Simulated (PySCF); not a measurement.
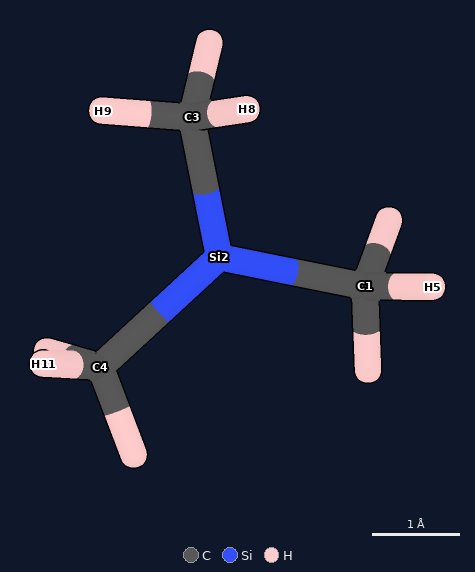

C3H9Si (charge +1), before the relaxation. A stick model, seen at a tilt.

The start comes from GFN2-xTB.

The calculation used PBE0-D3(BJ)/def2-SVP geometry optimisation, gas phase in PySCF 2.14.0, density-fitted response routines.

```xyz
13

C    -0.5376    1.8068    0.1469
Si   -0.0089    0.0037    0.0869
C     1.8107   -0.4469    0.2269
C    -1.2825   -1.3620   -0.1234
H    -0.0974    2.3737   -0.6738
H    -0.2166    2.2903    1.0698
H    -1.6202    1.9196    0.0774
H     2.3833   -0.0400   -0.6067
H     1.9629   -1.5269    0.2293
H     2.2581   -0.0503    1.1383
H    -0.8739   -2.2119   -0.6712
H    -2.1682   -1.0182   -0.6578
H    -1.6185   -1.7368    0.8434
```

Where does the relaxation end?

Over 4 geometry steps the energy falls by 12.6 kJ/mol. The largest force component goes from 1.1 to 0.018 eV/Å. The atom that moves furthest after the best rigid fit is H6 (0.12 Å). Largest moves by element: H 0.12 Å, C 0.07 Å, Si 0.03 Å. Near-neighbour distances that change, for instance: C1–Si2 1.880 → 1.829 Å, C1–H5 1.090 → 1.106 Å, C1–H6 1.090 → 1.105 Å. Among the angles between lasting bonds that change: Si2–C4–H13 111.1° → 107.4°, H11–C4–H12 107.7° → 110.6°, H9–C3–H10 107.5° → 109.6°. The run took about 27 core-seconds on a shared host.

The structure at the end:

```xyz
13

C    -0.5193    1.7402    0.1471
Si   -0.0208   -0.0180    0.0645
C     1.7542   -0.4297    0.2278
C    -1.2672   -1.3374   -0.1479
H    -0.0295    2.2956   -0.6742
H    -0.1448    2.1943    1.0819
H    -1.6063    1.8850    0.0789
H     2.3093    0.0272   -0.6127
H     1.9470   -1.5116    0.2344
H     2.1677    0.0255    1.1450
H    -0.8555   -2.2150   -0.6698
H    -2.1764   -0.9779   -0.6528
H    -1.5673   -1.6773    0.8639
```

The end point in the same view:

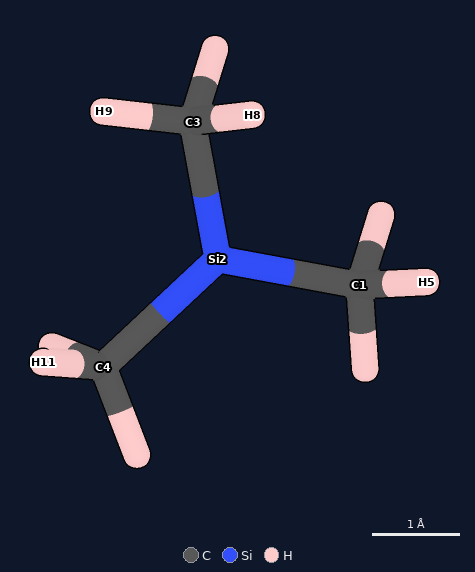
